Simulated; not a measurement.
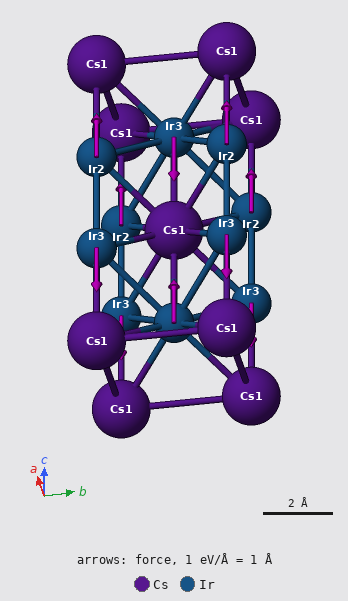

Starting geometry of solid CsIr$_{2}$ (built on the MoSi2 (C11b)_139 type) (coarse preliminary run) with the computed forces as purple arrows. Style: ball-and-stick. Shown: the conventional cell (2 times the calculation's cell), from a free direction. Lengths and directions refer to the drawn axes.

Case: MoSi2 (C11b) type (I4/mmm, No. 139).

Computed with DFT PBE, scalar-relativistic, plane waves, PAW.

Input
```yaml
crystal:
  lattice:
    - [-1.9224882654, 1.9224882654, 4.7161040261]
    - [1.9224882654, -1.9224882654, 4.7161040261]
    - [1.9224882654, 1.9224882654, -4.7161040261]
  atoms:
    - { symbol: Cs, position: [0.0, 0.0, 0.0] }
    - { symbol: Ir, position: [0.665, 0.665, 0.0] }
    - { symbol: Ir, position: [0.335, 0.335, 0.0] }
basis:
  ecutwfc: 420
kpoints:
  mp_grid: { grid: [6, 6, 6] }
hamiltonian:
  xc: pbe
scf:
  occupations: { method: gaussian, width: 0.1 }
  lower_state_search: "off"
output:
  forces: true
  stress: true
  eigenvalues: true
relax:
  adjacent_minimum: "off"
  f_tol: 0.04
  max_steps: 70
  cell: { stress_tol: 0.4 }
```

Launched with:
```bash
dft run input.yaml --threads 1 --pin off --max-ram 2560MiB --backend cpu --events-out ev --progress --plain --runs-dir out
```

**What follows when this structure is relaxed?**

It isn't relaxed: the largest force vector, on Ir atoms, is 1.51 eV/Å. The atoms end up moving mostly along the starting forces (cosine between the two patterns 1.00). The largest moves relative to the cell, 0.89 Å, are those of Ir2 and Ir3. Ir3 goes along −c. Cs stays in place. The volume changes by +15.4 %, with a = b 3.845 → 3.538 Å (−8.0 %), c 9.432 → 12.857 Å (+36.3 %). Among the contacts that change: Ir2–Ir3 3.113 → 6.033 Å, Cs1–Ir2 3.133 → 3.919 Å, Ir2–Ir3 (another image) 3.156 → 2.533 Å, Cs1–Cs1 3.845 → 3.538 Å. Among the angles between lasting bonds that change: Ir2–Ir3–Ir2 118.9° → 162.0°, Cs1–Ir3–Ir2 59.5° → 81.0°, Ir2–Ir3–Ir2 75.0° → 88.6°. The space group stays I4/mmm (No. 139). After 14 accepted moves (19 points after the start) the energy has fallen by 4.252 eV per cell of the calculation. The largest force component goes from 1.5 to 0.037 eV/Å. Pressure: −7.95 GPa at the start and −0.07 GPa at the end. The line search rejected the trial steps at points 10, 11, 12 of the run, counted from 0. The SCF was repeated twice at an unchanged geometry on a basis and grid sized afresh for the cell, which shifted the energy by 0.174 eV per cell of the calculation at most.

Run time: the PBE cell relaxation behind this (3 atoms in its input) needed 59 s (wall time) on one thread of Arm Neoverse V2, with a peak memory of 0.37 GiB. The host was shared, and the program was a development build.
